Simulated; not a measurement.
## Electronic structure of CHFSi in real space

```xyz
4

C    -2.1157    2.4715    2.1435
F     0.7656    1.9015    2.2993
Si   -0.6898    1.7472    1.6615
H    -3.1473    2.4628    1.8180
```

Geometry: B3LYP-D4/def2-TZVP.

All numbers below come from isolated molecule in a Gaussian basis; Kohn-Sham density functional theory, functional PBE0.

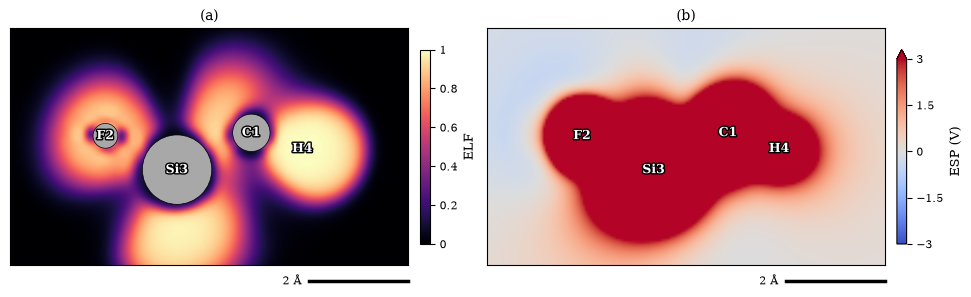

Figure 1. (a) electron localisation function; (b) molecular electrostatic potential on the molecular plane. Grey discs cover the atomic cores in the ELF map.

> What does the map show?

The section cuts through C, F, Si and H sites.
Si–F (1.60 Å): the ELF peaks at about 0.80 in the valence shell of F, 0.6 Å from its nucleus, and is about 0.55 at the midpoint.
C–Si (1.67 Å): the ELF peaks at about 0.85 between the atoms, as expected for a covalent bond.
C–H (1.08 Å): the ELF climbs to about 1 towards the hydrogen, as it does in any bond to H (a covalent bond by its length).
The ELF also peaks beside Si3 and F2, away from the bonds: lone-pair regions.
In this plane, outside the dense part of the molecule, the potential is most negative (−0.5 V) near F2.

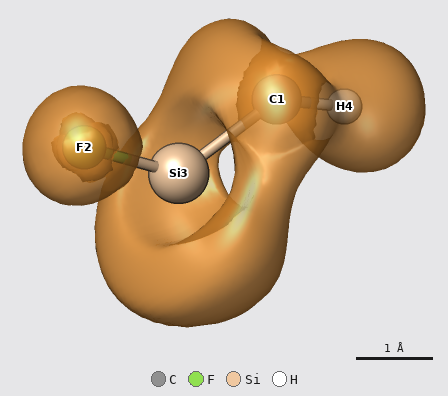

Figure 2. Isosurface of the ELF at 0.75 (orange), seen at a tilt. Core shells and regions of very low density are left out.

> Describe the localisation domains.

The surface consists of one region wrapped around F (its lone pairs, merged into a ring or cap) and one joined region spread over several atoms (C, H, Si), in which their bonds and any lone pairs are merged.

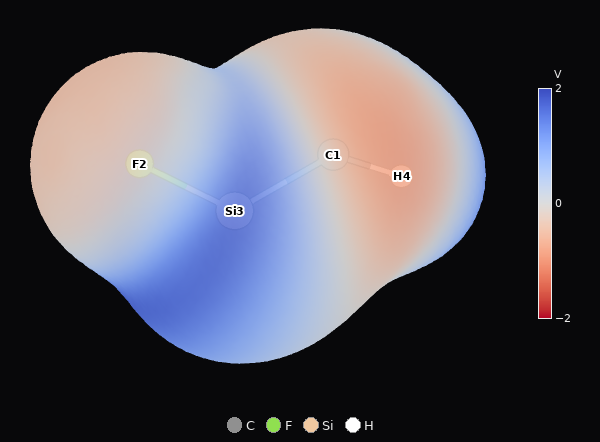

Figure 3. The molecular electrostatic potential painted on the density surface at 0.002 e/bohr³, seen at a tilt; red is negative and blue positive.

> Describe the electrostatic potential map.

The most negative region (about −0.8 V, or −18 kcal/mol for a unit charge) lies over C1, the most positive (about +1.7 V, or +39 kcal/mol for a unit charge) over Si3.

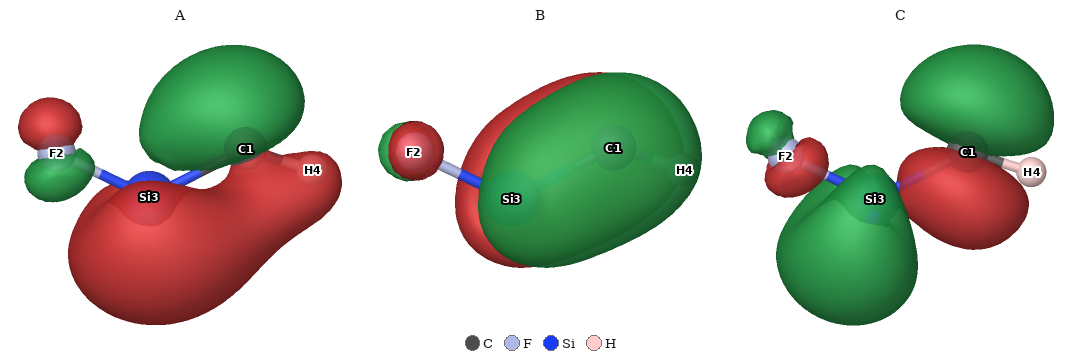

Figure 4. Three frontier orbitals at ±0.1 Å⁻³ᐟ² (green and red are the two phases), in no order.

> Order the three orbitals by energy and name them.

A is the HOMO−1 (−7.84 eV). By Hirshfeld shares it lies mainly on Si3 (about 50 %) and C1 (about 40 %); it is symmetric in the molecular plane (an in-plane orbital: σ, lone-pair or in-plane π type). B is the HOMO (−7.00 eV). Its weight (Hirshfeld) is mainly on C1 (about 55 %) and Si3 (about 35 %); it changes sign across the molecular plane (π type); π-bonding across C1–Si3. C is the LUMO (−3.93 eV). By Hirshfeld shares it lies mainly on Si3 (about 45 %), C1 (about 45 %) and F2 (about 5 %); it is symmetric in the molecular plane (an in-plane orbital: σ, lone-pair or in-plane π type).

> What is the HOMO–LUMO gap?

3.07 eV between the orbital energies.

The run behind this (4 atoms in its input) took 5.7 s (wall time) on one thread of Intel Xeon at 2.5 GHz (Skylake/Cascade Lake). Launch command: `dft run input.yaml --threads 1 --pin off --max-ram 2610MiB --events-out events.jsonl --progress --plain --runs-dir runs`. The host was shared, so the time is rough. The program was a development build.
